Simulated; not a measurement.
Single-point calculation, with input and output: Na

System: Na (Im-3m, 1 atom in the cell).
Method: DFT, LDA, PAW with the program's default frozen-core files, scalar-relativistic, no spin polarisation.

It belongs to a series of runs on one base structure; here: PAW files. Figures and captions count atoms from 1; the log counts them from 0 in places.

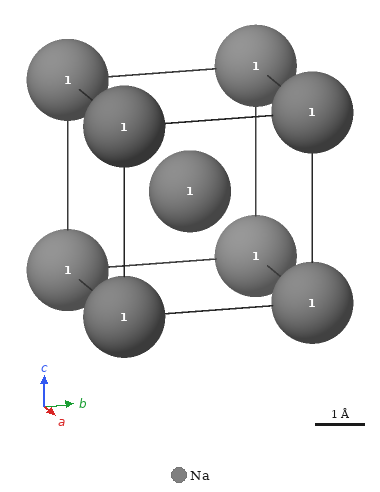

**Figure 1.** The structure (spheres-only view of the cell 2 times as large as that of the calculation, set on its symmetry axes, seen slightly off an axis; atoms are numbered from 1 in the order of the input).

## Input
```yaml
crystal:
  lattice:
    - [-2.0284581754, 2.0284581754, 2.0284581754]
    - [2.0284581754, -2.0284581754, 2.0284581754]
    - [2.0284581754, 2.0284581754, -2.0284581754]
  atoms:
    - { symbol: Na, position: [0.0, 0.0, 0.0] }
kpoints:
  mp_grid: { grid: [17, 17, 17] }
scf:
  occupations: { method: fermi_dirac, width: 0.05 }
hamiltonian:
  xc: lda
  pseudopotentials: { kind: paw }
output:
  forces: true
  stress: true
  eigenvalues: true
```

Run on 1 thread of Intel Xeon (Sapphire Rapids), 64 GiB of memory available, shared host.

Launched with:
```bash
dft run input.yaml --threads 1 --pin off --max-ram 3072MiB --backend cpu --events-out ev --progress --plain --runs-dir out
```

## What the program printed
```
Engine: dft, x86_64-unknown-linux-gnu
Pseudopotentials: kind: paw
Pseudopotential: Na, paw, valence charge 9, recommended cutoff 420 eV (normal), Na.paw
Functional definition: SPW92
  exchange = slater_x
  correlation = pw_c
Crystal: 1 atoms, lattice volume = 33.386 Å³
Basis set: ecut = 420 eV, 627 PW (Γ)
Bands: 9, of which v1, the nominal top of the filled ones, is band 5 counted from 1 (4 counted from 0)
Symmetry: 48 space group operations
Space group: Im-3m (ITA 229), of the structure as read, at distance tolerance 3.2e-5 Å
k-points: 165 of 4913
Non-local potential: Na, projectors of the file, l = 0: 3, l = 1: 2, l = 2: 1
PAW form: soft (Blöchl's): semilocal exchange-correlation on the pseudo side does not see the compensation charge
PAW frozen core: Na, regenerated for the run's functional, and the local potential with it (the file was generated under x = pbe(κ = 0.804, μ = 0.2195149727645171), c = pbe(β = 0.06672455060314922))
PAW one-centre angular grid: Na, 110 points (default); XC on 64 Gauss nodes
Initial density: superposition of atomic densities (neutral atoms: chi_scale 0, normalization atom), corrected by the library's trained network
Initial wavefunctions: pseudopotential atomic-orbital guess
Functional: x = slater, c = lda
SCF iter   1: F=—  HF=-1466.612878 eV  |F-HF|=—  |Δ(HF+E_count)|=         —  Δρ=5.61e-3  dr2=4.29e-3  ethr=1.77e-3  ⟨swp⟩=5.1  Hψ=9831  notcnv=0
preconditioner: auto → none  [insulator: Δε(μ)=0.116 eV  Ē_g=8.357 eV  σ=0.050 eV  W_gap=0.50  n_scr=12 (ndim 8)  ℏωp=6.4 eV  f_vac=0.000  D(μ)=0.47/eV (n_scr^D=0)  ε∞_Penn≈1.6]
SCF iter   2: F=—  HF=-1466.609226 eV  |F-HF|=—  |Δ(HF+E_count)|=   3.65e-3  Δρ=7.29e-4  dr2=8.07e-5  ethr=4.77e-5  ⟨swp⟩=2.0  Hψ=4134  notcnv=0  defer=3
SCF iter   3: F=—  HF=-1466.609218 eV  |F-HF|=—  |Δ(HF+E_count)|=   8.00e-6  Δρ=1.22e-4  dr2=5.92e-6  ethr=8.96e-7  ⟨swp⟩=2.4  Hψ=2295  notcnv=0  defer=5
iter 4 did not close the SCF: its close was put off for the readings that it lacked (scf_convergence_deferred on its scf_iter line)
SCF iter   4: F=-1466.609224 eV  HF=-1466.609224 eV  |F-HF|=3.03e-8  |Δ(HF+E_count)|=   5.78e-6  Δρ=1.41e-5  dr2=2.94e-8  ethr=6.58e-8  ⟨swp⟩=1.5  Hψ=1534  notcnv=0  defer=5
iter 5 did not close the SCF: its close was put off for the readings that it lacked (scf_convergence_deferred on its scf_iter line)
SCF iter   5: F=-1466.609224 eV  HF=-1466.609224 eV  |F-HF|=1.32e-10  |Δ(HF+E_count)|=   1.18e-8  Δρ=4.63e-7  dr2=4.14e-11  ethr=3.27e-10  ⟨swp⟩=2.0  Hψ=2204  notcnv=0  defer=5
SCF iter   6: F=-1466.609224 eV  HF=-1466.609224 eV  |F-HF|=4.55e-13  |Δ(HF+E_count)|=  1.39e-10  Δρ=6.22e-8  dr2=4.81e-13  ethr=1.00e-12  ⟨swp⟩=1.6  Hψ=4123  notcnv=0
SCF 1 converged in 6 iterations: F = -1466.609224 eV  dr2 = 4.81e-13
  greatest PAW one-centre occupation: 0.999 electrons in one spin orbital (limit 2), on the Na atom at site 0 (counted from 0), in its partial waves of l = 0
SCF converged after 6 iterations
Free energy (F): -1466.609224 eV
Harris-Foulkes:  -1466.609224 eV  (|F-HF|=4.55e-13)
Internal energy: -1466.605391 eV  (E = F + TS)
E sigma→0 (E₀):  -1466.607307 eV
Entropy (-TS):   -0.003833 eV (-3.833 meV/atom)
Fermi energy:    2.036125 eV
--- Per-component energies (eV) ---
  E_band       = -237.393170
  E_kinetic    = 120.242132
  E_local      = -1411.617162  (includes V_loc(G=0)·N_el)
  E_nonlocal   = 116.668151
  E_hartree    = 513.235411
  E_xc         = -37.460999
  E_vxc        = -48.743041  (∫ρ·V_xc dr)
  E_paw        = -244.670480  (= ΣΔE_a)
  E_vpaw       = -40.414034  (= ΣTr[D̂ρ^β])
  E_aug_tail   = -0.000012  (compensation charges beyond the density's cutoff)
  E_ewald      = -523.143322
  E_core_change = 0.140890  (= ΣΔE_core)
  E_smearing   = -0.003833  (= −TS)
  E_closure    = 0.000000  (closes the sum)
  Σ components = -1466.609224   (vs F -1466.609224, Δ=0.00e0)
--- Forces (eV/Å), atoms counted from 1 ---
  atom   1  Na     0.00000000     0.00000000     0.00000000
  max |Σ_I F_I| component: 1.23e-32 eV/Å
--- Stress (GPa, compression-positive) ---
       -0.024454       0.000000       0.000000
        0.000000      -0.024454      -0.000000
        0.000000      -0.000000      -0.024454
  P = ⅓ Tr σ = -0.0245 GPa (-0.245 kbar)
--- Band table (eV; the first three rows and the last of 165) ---
  k-point 0: bands = ["-50.3769", "-22.8616", "-22.8616", "-22.8616", "-1.4768", "14.3521", "14.3521", "14.3521", "15.5243"]
  k-point 1: bands = ["-50.3768", "-22.8634", "-22.8622", "-22.8616", "-1.4113", "13.5003", "13.9281", "14.1167", "14.9565"]
  k-point 2: bands = ["-50.3765", "-22.8686", "-22.8639", "-22.8616", "-1.2152", "11.9097", "13.2003", "13.6390", "14.2195"]
  k-point 164: bands = ["-50.3706", "-22.8991", "-22.8988", "-22.8988", "6.1654", "6.8141", "7.2736", "7.2736", "7.7996"]
```

## Results in brief

```tsv
quantity	value
outcome	converged
space group (tolerance 0.01 Å)	Im-3m (229)
electrons treated	9
free energy	−1466.6092 eV
Fermi energy	2.036 eV
pressure	−0.02 GPa
largest force (length of the vector)	under 0.001 eV/Å
wall time	1.9 s
peak memory	0.39 GiB
```
